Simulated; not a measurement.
Run report: BNH$_{4}$ClO, molecular dynamics (part 1 of 3)

- system: BNH$_{4}$ClO, multiplicity 2
- method: UKS PBE-D4/def2-SVP

It belongs to a series of runs on one base structure; here: dynamics from the highest image of the converged band. Figures and captions count atoms from 1; the log counts them from 0 in places.

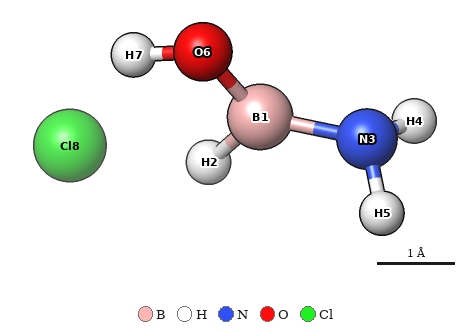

Figure 1. The starting structure (ball-and-stick view, seen at a tilt; atoms are numbered from 1 in the order of the input).

**Input file**
```yaml
crystal:
  periodic: [false, false, false]
  atoms:
    - { symbol: B, position_ang: [0.17846, -0.150886, -0.122428] }
    - { symbol: H, position_ang: [0.402639, 0.062529, 1.157527] }
    - { symbol: "N", position_ang: [1.237981, -0.021581, -1.098897] }
    - { symbol: H, position_ang: [2.022353, -0.67327, -0.974959] }
    - { symbol: H, position_ang: [1.625516, 0.92651, -1.183409] }
    - { symbol: O, position_ang: [-1.090829, -0.481407, -0.371217] }
    - { symbol: H, position_ang: [-1.551347, -0.477855, 0.513755] }
    - { symbol: Cl, position_ang: [-0.831773, -0.03074, 2.573126] }
magnetization:
  spin_polarized: true
  initial_magnetization: 1
basis:
  gaussian: { orbitals: def2-SVP }
hamiltonian:
  xc: pbe
  dispersion: d4
md:
  timestep: 0.5
  n_steps: 200
  ensemble: nve
  temperature: 300.0
  initial_velocities: maxwell_boltzmann
  seed: 11808
```

Run as:
```bash
dft run input.yaml --threads 2 --pin off --max-ram 3072MiB --backend cpu --events-out ev --progress --plain --runs-dir out
```

**The program's output**
```
Engine: dft, x86_64-unknown-linux-gnu
Functional definition: PBE
  parameter kappa = 0.804
  parameter beta = 0.06672455060314922
  exchange = pbe_x(kappa = kappa, mu = beta*pi^2/3)
  correlation = pbe_c(beta = beta)
896 factors; their error is unknown
mean field evaluation 1: about -16774.3675 eV, gradient 5.0e1 eV
mean field evaluation 2: about -16732.3239 eV, gradient 1.0e2 eV
mean field evaluation 4: about -16784.2330 eV, gradient 6.7e0 eV
mean field evaluation 8: about -16784.4703 eV, gradient 1.3e-1 eV
mean field evaluation 16: about -16784.4309 eV, gradient 4.3e-4 eV
mean field -16784.43093471 eV, -616.8164599545 hartree, gradient 5.9e-5 eV, S^2 0.751556; 1 other end points of the search recorded, 0 dependent functions left out
the calculation of the forces begins
reference -16784.43096530 eV, -616.8164610789 hartree; 21, 20 occupied and 59, 60 virtual orbitals, 896 factors
md step     0: t =     0.00 fs  T =   300.0 K  F+E_penalty+E_count = -16784.54554345 eV  E_kin = 0.232668 eV  conserved = -16784.31287545 eV  (43 SCF iters)
these checks for a lower state are left out or cut short: starts, cluster_reference, orbital_swaps, neighbouring_geometries, increment
896 factors; their error is unknown
mean field -16784.42046420 eV, -616.8160751706 hartree, gradient 2.7e-5 eV, S^2 0.751552; 0 other end points of the search recorded, 0 dependent functions left out
the calculation of the forces begins
reference -16784.42049467 eV, -616.8160762904 hartree; 21, 20 occupied and 59, 60 virtual orbitals, 896 factors
md step     1: t =     0.50 fs  T =   287.1 K  F+E_penalty+E_count = -16784.53536857 eV  E_kin = 0.222648 eV  conserved = -16784.31272051 eV  (34 SCF iters, 3 dispersion substeps)
[... from here on the SCF iterations and repeated set-up lines of each step are left out, up to the last step ...]
md step     2: t =     1.00 fs  T =   252.8 K  F+E_penalty+E_count = -16784.50809066 eV  E_kin = 0.196037 eV  conserved = -16784.31205321 eV  (33 SCF iters, 3 dispersion substeps)
md step     3: t =     1.50 fs  T =   210.5 K  F+E_penalty+E_count = -16784.47438652 eV  E_kin = 0.163253 eV  conserved = -16784.31113345 eV  (34 SCF iters, 3 dispersion substeps)
md step     4: t =     2.00 fs  T =   178.0 K  F+E_penalty+E_count = -16784.44851588 eV  E_kin = 0.138063 eV  conserved = -16784.31045246 eV  (34 SCF iters, 3 dispersion substeps)
md step     5: t =     2.50 fs  T =   168.2 K  F+E_penalty+E_count = -16784.44089530 eV  E_kin = 0.130476 eV  conserved = -16784.31041940 eV  (33 SCF iters, 3 dispersion substeps)
md step     6: t =     3.00 fs  T =   181.8 K  F+E_penalty+E_count = -16784.45204785 eV  E_kin = 0.141012 eV  conserved = -16784.31103629 eV  (33 SCF iters, 3 dispersion substeps)
md step     7: t =     3.50 fs  T =   207.2 K  F+E_penalty+E_count = -16784.47256090 eV  E_kin = 0.160661 eV  conserved = -16784.31190004 eV  (33 SCF iters, 3 dispersion substeps)
md step     8: t =     4.00 fs  T =   227.6 K  F+E_penalty+E_count = -16784.48903050 eV  E_kin = 0.176503 eV  conserved = -16784.31252764 eV  (32 SCF iters, 3 dispersion substeps)
md step     9: t =     4.50 fs  T =   230.4 K  F+E_penalty+E_count = -16784.49136531 eV  E_kin = 0.178701 eV  conserved = -16784.31266425 eV  (33 SCF iters, 3 dispersion substeps)
md step    10: t =     5.00 fs  T =   212.2 K  F+E_penalty+E_count = -16784.47688001 eV  E_kin = 0.164535 eV  conserved = -16784.31234480 eV  (33 SCF iters, 3 dispersion substeps)
md step    11: t =     5.50 fs  T =   178.3 K  F+E_penalty+E_count = -16784.45004160 eV  E_kin = 0.138271 eV  conserved = -16784.31177090 eV  (33 SCF iters, 3 dispersion substeps)
md step    12: t =     6.00 fs  T =   139.7 K  F+E_penalty+E_count = -16784.41951205 eV  E_kin = 0.108342 eV  conserved = -16784.31116976 eV  (32 SCF iters, 3 dispersion substeps)
md step    13: t =     6.50 fs  T =   108.2 K  F+E_penalty+E_count = -16784.39460928 eV  E_kin = 0.083893 eV  conserved = -16784.31071600 eV  (34 SCF iters, 3 dispersion substeps)
md step    14: t =     7.00 fs  T =    92.8 K  F+E_penalty+E_count = -16784.38247107 eV  E_kin = 0.071958 eV  conserved = -16784.31051307 eV  (35 SCF iters, 3 dispersion substeps)
md step    15: t =     7.50 fs  T =    97.6 K  F+E_penalty+E_count = -16784.38631388 eV  E_kin = 0.075713 eV  conserved = -16784.31060120 eV  (34 SCF iters, 3 dispersion substeps)
md step    16: t =     8.00 fs  T =   120.9 K  F+E_penalty+E_count = -16784.40474132 eV  E_kin = 0.093777 eV  conserved = -16784.31096468 eV  (33 SCF iters, 3 dispersion substeps)
md step    17: t =     8.50 fs  T =   155.4 K  F+E_penalty+E_count = -16784.43202083 eV  E_kin = 0.120493 eV  conserved = -16784.31152764 eV  (33 SCF iters, 3 dispersion substeps)
md step    18: t =     9.00 fs  T =   189.8 K  F+E_penalty+E_count = -16784.45937974 eV  E_kin = 0.147236 eV  conserved = -16784.31214327 eV  (33 SCF iters, 3 dispersion substeps)
md step    19: t =     9.50 fs  T =   212.5 K  F+E_penalty+E_count = -16784.47742722 eV  E_kin = 0.164829 eV  conserved = -16784.31259827 eV  (33 SCF iters, 3 dispersion substeps)
md step    20: t =    10.00 fs  T =   215.2 K  F+E_penalty+E_count = -16784.47953289 eV  E_kin = 0.166866 eV  conserved = -16784.31266666 eV  (33 SCF iters, 3 dispersion substeps)
md step    21: t =    10.50 fs  T =   197.3 K  F+E_penalty+E_count = -16784.46522936 eV  E_kin = 0.152996 eV  conserved = -16784.31223344 eV  (32 SCF iters, 3 dispersion substeps)
md step    22: t =    11.00 fs  T =   168.0 K  F+E_penalty+E_count = -16784.44173562 eV  E_kin = 0.130299 eV  conserved = -16784.31143628 eV  (32 SCF iters, 3 dispersion substeps)
md step    23: t =    11.50 fs  T =   143.0 K  F+E_penalty+E_count = -16784.42160418 eV  E_kin = 0.110925 eV  conserved = -16784.31067967 eV  (33 SCF iters, 3 dispersion substeps)
md step    24: t =    12.00 fs  T =   136.8 K  F+E_penalty+E_count = -16784.41650968 eV  E_kin = 0.106100 eV  conserved = -16784.31040939 eV  (32 SCF iters, 3 dispersion substeps)
md step    25: t =    12.50 fs  T =   154.5 K  F+E_penalty+E_count = -16784.43059646 eV  E_kin = 0.119811 eV  conserved = -16784.31078499 eV  (59 SCF iters, 3 dispersion substeps)
md step    26: t =    13.00 fs  T =   189.0 K  F+E_penalty+E_count = -16784.45811222 eV  E_kin = 0.146549 eV  conserved = -16784.31156366 eV  (33 SCF iters, 3 dispersion substeps)
md step    27: t =    13.50 fs  T =   225.3 K  F+E_penalty+E_count = -16784.48699937 eV  E_kin = 0.174695 eV  conserved = -16784.31230424 eV  (32 SCF iters, 3 dispersion substeps)
md step    28: t =    14.00 fs  T =   248.7 K  F+E_penalty+E_count = -16784.50554664 eV  E_kin = 0.192879 eV  conserved = -16784.31266714 eV  (33 SCF iters, 3 dispersion substeps)
md step    29: t =    14.50 fs  T =   251.6 K  F+E_penalty+E_count = -16784.50769222 eV  E_kin = 0.195130 eV  conserved = -16784.31256193 eV  (33 SCF iters, 3 dispersion substeps)
md step    30: t =    15.00 fs  T =   235.3 K  F+E_penalty+E_count = -16784.49463461 eV  E_kin = 0.182527 eV  conserved = -16784.31210763 eV  (34 SCF iters, 3 dispersion substeps)
md step    31: t =    15.50 fs  T =   208.4 K  F+E_penalty+E_count = -16784.47316792 eV  E_kin = 0.161653 eV  conserved = -16784.31151447 eV  (34 SCF iters, 3 dispersion substeps)
md step    32: t =    16.00 fs  T =   182.4 K  F+E_penalty+E_count = -16784.45246614 eV  E_kin = 0.141483 eV  conserved = -16784.31098338 eV  (34 SCF iters, 3 dispersion substeps)
md step    33: t =    16.50 fs  T =   167.9 K  F+E_penalty+E_count = -16784.44087851 eV  E_kin = 0.130220 eV  conserved = -16784.31065829 eV  (34 SCF iters, 3 dispersion substeps)
md step    34: t =    17.00 fs  T =   171.4 K  F+E_penalty+E_count = -16784.44356073 eV  E_kin = 0.132944 eV  conserved = -16784.31061656 eV  (34 SCF iters, 3 dispersion substeps)
md step    35: t =    17.50 fs  T =   193.8 K  F+E_penalty+E_count = -16784.46117775 eV  E_kin = 0.150306 eV  conserved = -16784.31087163 eV  (33 SCF iters, 3 dispersion substeps)
md step    36: t =    18.00 fs  T =   229.9 K  F+E_penalty+E_count = -16784.48968601 eV  E_kin = 0.178315 eV  conserved = -16784.31137066 eV  (34 SCF iters, 3 dispersion substeps)
md step    37: t =    18.50 fs  T =   269.8 K  F+E_penalty+E_count = -16784.52123728 eV  E_kin = 0.209252 eV  conserved = -16784.31198533 eV  (34 SCF iters, 3 dispersion substeps)
md step    38: t =    19.00 fs  T =   301.5 K  F+E_penalty+E_count = -16784.54630972 eV  E_kin = 0.233800 eV  conserved = -16784.31250978 eV  (34 SCF iters, 3 dispersion substeps)
md step    39: t =    19.50 fs  T =   315.0 K  F+E_penalty+E_count = -16784.55699096 eV  E_kin = 0.244287 eV  conserved = -16784.31270361 eV  (33 SCF iters, 3 dispersion substeps)
md step    40: t =    20.00 fs  T =   307.2 K  F+E_penalty+E_count = -16784.55066050 eV  E_kin = 0.238258 eV  conserved = -16784.31240236 eV  (34 SCF iters, 3 dispersion substeps)
md step    41: t =    20.50 fs  T =   284.5 K  F+E_penalty+E_count = -16784.53232522 eV  E_kin = 0.220656 eV  conserved = -16784.31166903 eV  (34 SCF iters, 3 dispersion substeps)
md step    42: t =    21.00 fs  T =   261.2 K  F+E_penalty+E_count = -16784.51343533 eV  E_kin = 0.202583 eV  conserved = -16784.31085252 eV  (34 SCF iters, 3 dispersion substeps)
md step    43: t =    21.50 fs  T =   252.8 K  F+E_penalty+E_count = -16784.50650893 eV  E_kin = 0.196089 eV  conserved = -16784.31042028 eV  (33 SCF iters, 3 dispersion substeps)
md step    44: t =    22.00 fs  T =   267.6 K  F+E_penalty+E_count = -16784.51815312 eV  E_kin = 0.207518 eV  conserved = -16784.31063465 eV  (33 SCF iters, 3 dispersion substeps)
md step    45: t =    22.50 fs  T =   301.5 K  F+E_penalty+E_count = -16784.54518132 eV  E_kin = 0.233824 eV  conserved = -16784.31135744 eV  (34 SCF iters, 3 dispersion substeps)
md step    46: t =    23.00 fs  T =   341.0 K  F+E_penalty+E_count = -16784.57663751 eV  E_kin = 0.264471 eV  conserved = -16784.31216646 eV  (32 SCF iters, 3 dispersion substeps)
md step    47: t =    23.50 fs  T =   370.6 K  F+E_penalty+E_count = -16784.60008657 eV  E_kin = 0.287432 eV  conserved = -16784.31265427 eV  (34 SCF iters, 3 dispersion substeps)
md step    48: t =    24.00 fs  T =   380.6 K  F+E_penalty+E_count = -16784.60783886 eV  E_kin = 0.295193 eV  conserved = -16784.31264635 eV  (34 SCF iters, 3 dispersion substeps)
md step    49: t =    24.50 fs  T =   370.8 K  F+E_penalty+E_count = -16784.59978831 eV  E_kin = 0.287567 eV  conserved = -16784.31222141 eV  (35 SCF iters, 3 dispersion substeps)
md step    50: t =    25.00 fs  T =   349.2 K  F+E_penalty+E_count = -16784.58239382 eV  E_kin = 0.270797 eV  conserved = -16784.31159709 eV  (35 SCF iters, 3 dispersion substeps)
md step    51: t =    25.50 fs  T =   328.0 K  F+E_penalty+E_count = -16784.56539436 eV  E_kin = 0.254389 eV  conserved = -16784.31100505 eV  (35 SCF iters, 3 dispersion substeps)
md step    52: t =    26.00 fs  T =   319.2 K  F+E_penalty+E_count = -16784.55816101 eV  E_kin = 0.247543 eV  conserved = -16784.31061826 eV  (35 SCF iters, 3 dispersion substeps)
md step    53: t =    26.50 fs  T =   330.5 K  F+E_penalty+E_count = -16784.56687076 eV  E_kin = 0.256338 eV  conserved = -16784.31053264 eV  (35 SCF iters, 3 dispersion substeps)
md step    54: t =    27.00 fs  T =   363.8 K  F+E_penalty+E_count = -16784.59289383 eV  E_kin = 0.282123 eV  conserved = -16784.31077060 eV  (35 SCF iters, 3 dispersion substeps)
md step    55: t =    27.50 fs  T =   414.1 K  F+E_penalty+E_count = -16784.63240737 eV  E_kin = 0.321125 eV  conserved = -16784.31128251 eV  (34 SCF iters, 3 dispersion substeps)
md step    56: t =    28.00 fs  T =   471.0 K  F+E_penalty+E_count = -16784.67723202 eV  E_kin = 0.365293 eV  conserved = -16784.31193872 eV  (34 SCF iters, 3 dispersion substeps)
md step    57: t =    28.50 fs  T =   521.5 K  F+E_penalty+E_count = -16784.71697814 eV  E_kin = 0.404452 eV  conserved = -16784.31252654 eV  (34 SCF iters, 3 dispersion substeps)
md step    58: t =    29.00 fs  T =   554.0 K  F+E_penalty+E_count = -16784.74245670 eV  E_kin = 0.429669 eV  conserved = -16784.31278771 eV  (34 SCF iters, 3 dispersion substeps)
md step    59: t =    29.50 fs  T =   563.6 K  F+E_penalty+E_count = -16784.74966834 eV  E_kin = 0.437139 eV  conserved = -16784.31252961 eV  (34 SCF iters, 3 dispersion substeps)
md step    60: t =    30.00 fs  T =   555.5 K  F+E_penalty+E_count = -16784.74260518 eV  E_kin = 0.430813 eV  conserved = -16784.31179175 eV  (71 SCF iters, 3 dispersion substeps)
md step    61: t =    30.50 fs  T =   543.5 K  F+E_penalty+E_count = -16784.73245524 eV  E_kin = 0.421524 eV  conserved = -16784.31093101 eV  (33 SCF iters, 3 dispersion substeps)
md step    62: t =    31.00 fs  T =   543.7 K  F+E_penalty+E_count = -16784.73215109 eV  E_kin = 0.421689 eV  conserved = -16784.31046173 eV  (33 SCF iters, 3 dispersion substeps)
md step    63: t =    31.50 fs  T =   564.9 K  F+E_penalty+E_count = -16784.74876858 eV  E_kin = 0.438078 eV  conserved = -16784.31069020 eV  (33 SCF iters, 3 dispersion substeps)
md step    64: t =    32.00 fs  T =   602.9 K  F+E_penalty+E_count = -16784.77903891 eV  E_kin = 0.467567 eV  conserved = -16784.31147210 eV  (33 SCF iters, 3 dispersion substeps)
md step    65: t =    32.50 fs  T =   643.5 K  F+E_penalty+E_count = -16784.81142172 eV  E_kin = 0.499081 eV  conserved = -16784.31234055 eV  (34 SCF iters, 3 dispersion substeps)
md step    66: t =    33.00 fs  T =   670.6 K  F+E_penalty+E_count = -16784.83296057 eV  E_kin = 0.520104 eV  conserved = -16784.31285671 eV  (34 SCF iters, 3 dispersion substeps)
md step    67: t =    33.50 fs  T =   674.4 K  F+E_penalty+E_count = -16784.83590095 eV  E_kin = 0.523050 eV  conserved = -16784.31285083 eV  (34 SCF iters, 3 dispersion substeps)
md step    68: t =    34.00 fs  T =   655.0 K  F+E_penalty+E_count = -16784.82043520 eV  E_kin = 0.508014 eV  conserved = -16784.31242135 eV  (34 SCF iters, 3 dispersion substeps)
md step    69: t =    34.50 fs  T =   620.9 K  F+E_penalty+E_count = -16784.79337601 eV  E_kin = 0.481579 eV  conserved = -16784.31179743 eV  (34 SCF iters, 3 dispersion substeps)
md step    70: t =    35.00 fs  T =   584.7 K  F+E_penalty+E_count = -16784.76468649 eV  E_kin = 0.453478 eV  conserved = -16784.31120842 eV  (34 SCF iters, 3 dispersion substeps)
md step    71: t =    35.50 fs  T =   558.4 K  F+E_penalty+E_count = -16784.74385412 eV  E_kin = 0.433034 eV  conserved = -16784.31081965 eV  (34 SCF iters, 3 dispersion substeps)
md step    72: t =    36.00 fs  T =   549.9 K  F+E_penalty+E_count = -16784.73718202 eV  E_kin = 0.426460 eV  conserved = -16784.31072160 eV  (34 SCF iters, 3 dispersion substeps)
md step    73: t =    36.50 fs  T =   561.3 K  F+E_penalty+E_count = -16784.74626741 eV  E_kin = 0.435330 eV  conserved = -16784.31093733 eV  (34 SCF iters, 3 dispersion substeps)
md step    74: t =    37.00 fs  T =   588.2 K  F+E_penalty+E_count = -16784.76761459 eV  E_kin = 0.456191 eV  conserved = -16784.31142405 eV  (34 SCF iters, 3 dispersion substeps)
md step    75: t =    37.50 fs  T =   620.6 K  F+E_penalty+E_count = -16784.79337546 eV  E_kin = 0.481313 eV  conserved = -16784.31206238 eV  (34 SCF iters, 3 dispersion substeps)
md step    76: t =    38.00 fs  T =   645.6 K  F+E_penalty+E_count = -16784.81334960 eV  E_kin = 0.500702 eV  conserved = -16784.31264805 eV  (34 SCF iters, 3 dispersion substeps)
md step    77: t =    38.50 fs  T =   651.6 K  F+E_penalty+E_count = -16784.81828346 eV  E_kin = 0.505361 eV  conserved = -16784.31292238 eV  (33 SCF iters, 3 dispersion substeps)
md step    78: t =    39.00 fs  T =   633.3 K  F+E_penalty+E_count = -16784.80388000 eV  E_kin = 0.491200 eV  conserved = -16784.31268047 eV  (33 SCF iters, 3 dispersion substeps)
md step    79: t =    39.50 fs  T =   595.5 K  F+E_penalty+E_count = -16784.77380130 eV  E_kin = 0.461861 eV  conserved = -16784.31193985 eV  (33 SCF iters, 3 dispersion substeps)
md step    80: t =    40.00 fs  T =   552.1 K  F+E_penalty+E_count = -16784.73920972 eV  E_kin = 0.428173 eV  conserved = -16784.31103625 eV  (34 SCF iters, 3 dispersion substeps)
md step    81: t =    40.50 fs  T =   519.8 K  F+E_penalty+E_count = -16784.71363385 eV  E_kin = 0.403158 eV  conserved = -16784.31047592 eV  (34 SCF iters, 3 dispersion substeps)
md step    82: t =    41.00 fs  T =   509.2 K  F+E_penalty+E_count = -16784.70546201 eV  E_kin = 0.394878 eV  conserved = -16784.31058373 eV  (34 SCF iters, 3 dispersion substeps)
md step    83: t =    41.50 fs  T =   518.2 K  F+E_penalty+E_count = -16784.71314792 eV  E_kin = 0.401888 eV  conserved = -16784.31125999 eV  (32 SCF iters, 3 dispersion substeps)
md step    84: t =    42.00 fs  T =   534.5 K  F+E_penalty+E_count = -16784.72661179 eV  E_kin = 0.414529 eV  conserved = -16784.31208283 eV  (33 SCF iters, 3 dispersion substeps)
md step    85: t =    42.50 fs  T =   542.6 K  F+E_penalty+E_count = -16784.73344385 eV  E_kin = 0.420820 eV  conserved = -16784.31262403 eV  (32 SCF iters, 3 dispersion substeps)
md step    86: t =    43.00 fs  T =   532.1 K  F+E_penalty+E_count = -16784.72537515 eV  E_kin = 0.412691 eV  conserved = -16784.31268407 eV  (33 SCF iters, 3 dispersion substeps)
md step    87: t =    43.50 fs  T =   501.8 K  F+E_penalty+E_count = -16784.70146567 eV  E_kin = 0.389148 eV  conserved = -16784.31231750 eV  (33 SCF iters, 3 dispersion substeps)
md step    88: t =    44.00 fs  T =   458.6 K  F+E_penalty+E_count = -16784.66743589 eV  E_kin = 0.355710 eV  conserved = -16784.31172540 eV  (34 SCF iters, 3 dispersion substeps)
md step    89: t =    44.50 fs  T =   414.5 K  F+E_penalty+E_count = -16784.63263222 eV  E_kin = 0.321497 eV  conserved = -16784.31113550 eV  (34 SCF iters, 3 dispersion substeps)
md step    90: t =    45.00 fs  T =   381.3 K  F+E_penalty+E_count = -16784.60644643 eV  E_kin = 0.295717 eV  conserved = -16784.31072940 eV  (34 SCF iters, 3 dispersion substeps)
md step    91: t =    45.50 fs  T =   367.2 K  F+E_penalty+E_count = -16784.59537041 eV  E_kin = 0.284751 eV  conserved = -16784.31061917 eV  (33 SCF iters, 3 dispersion substeps)
md step    92: t =    46.00 fs  T =   374.3 K  F+E_penalty+E_count = -16784.60115618 eV  E_kin = 0.290314 eV  conserved = -16784.31084253 eV  (34 SCF iters, 3 dispersion substeps)
md step    93: t =    46.50 fs  T =   398.2 K  F+E_penalty+E_count = -16784.62021451 eV  E_kin = 0.308857 eV  conserved = -16784.31135709 eV  (34 SCF iters, 3 dispersion substeps)
md step    94: t =    47.00 fs  T =   428.5 K  F+E_penalty+E_count = -16784.64436484 eV  E_kin = 0.332338 eV  conserved = -16784.31202662 eV  (33 SCF iters, 3 dispersion substeps)
md step    95: t =    47.50 fs  T =   451.9 K  F+E_penalty+E_count = -16784.66310355 eV  E_kin = 0.350484 eV  conserved = -16784.31261919 eV  (33 SCF iters, 3 dispersion substeps)
md step    96: t =    48.00 fs  T =   457.0 K  F+E_penalty+E_count = -16784.66731566 eV  E_kin = 0.354458 eV  conserved = -16784.31285744 eV  (33 SCF iters, 3 dispersion substeps)
md step    97: t =    48.50 fs  T =   439.6 K  F+E_penalty+E_count = -16784.65352643 eV  E_kin = 0.340973 eV  conserved = -16784.31255359 eV  (33 SCF iters, 3 dispersion substeps)
md step    98: t =    49.00 fs  T =   405.9 K  F+E_penalty+E_count = -16784.62658664 eV  E_kin = 0.314804 eV  conserved = -16784.31178307 eV  (33 SCF iters, 3 dispersion substeps)
md step    99: t =    49.50 fs  T =   370.5 K  F+E_penalty+E_count = -16784.59830931 eV  E_kin = 0.287377 eV  conserved = -16784.31093248 eV  (33 SCF iters, 3 dispersion substeps)
md step   100: t =    50.00 fs  T =   349.5 K  F+E_penalty+E_count = -16784.58155025 eV  E_kin = 0.271060 eV  conserved = -16784.31049002 eV  (34 SCF iters, 3 dispersion substeps)
md step   101: t =    50.50 fs  T =   351.0 K  F+E_penalty+E_count = -16784.58292254 eV  E_kin = 0.272223 eV  conserved = -16784.31069985 eV  (33 SCF iters, 3 dispersion substeps)
md step   102: t =    51.00 fs  T =   371.0 K  F+E_penalty+E_count = -16784.59915295 eV  E_kin = 0.287753 eV  conserved = -16784.31139956 eV  (34 SCF iters, 3 dispersion substeps)
```

Run time: the PBE-D4/def2-SVP dynamics run behind this (8 atoms in its input) took 2.7 min on 2 threads of Intel Xeon 6975P-C (Granite Rapids), with a peak memory of 0.18 GiB. The host was shared, and the program was a development build.
